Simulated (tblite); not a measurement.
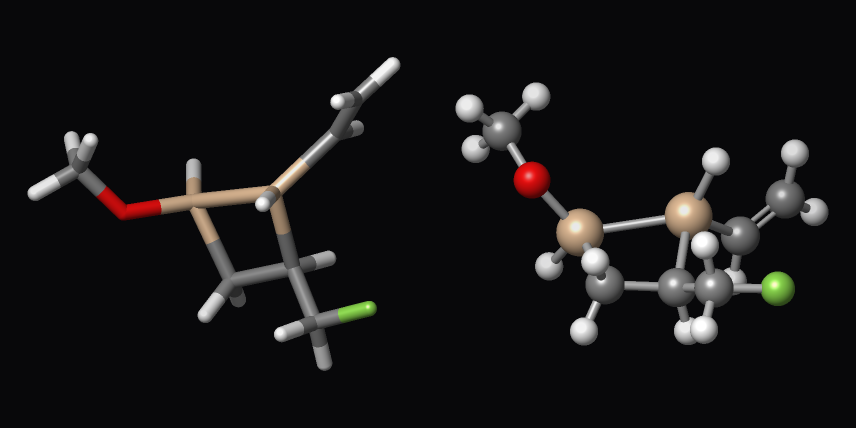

Both panels show the same species. Colours: carbon grey, silicon light orange, fluorine green, oxygen red, hydrogen white.

The computed structure is the end point of a GFN2-xTB optimisation. A GFN2-xTB frequency run at this geometry shows a minimum.

Question: Which formula does it have?

Answer: C₆H₁₃FOSi₂, 23 atoms: 6 carbon, 13 hydrogen, 1 fluorine, 1 oxygen and 2 silicon.

Question: How many bonds of each kind are drawn?

Answer: 11 C–H, 3 C–C, 3 C–Si, 2 Si–H, 1 C–F, 1 O–Si, 1 C–O, 1 Si–Si.

Timing: the GFN2-xTB harmonic vibrations run behind this (23 atoms in its input) took 2.6 s (wall time) on one thread of Arm Neoverse N1, with a peak memory of 0.18 GiB. The host was shared with other jobs, which can slow a run.
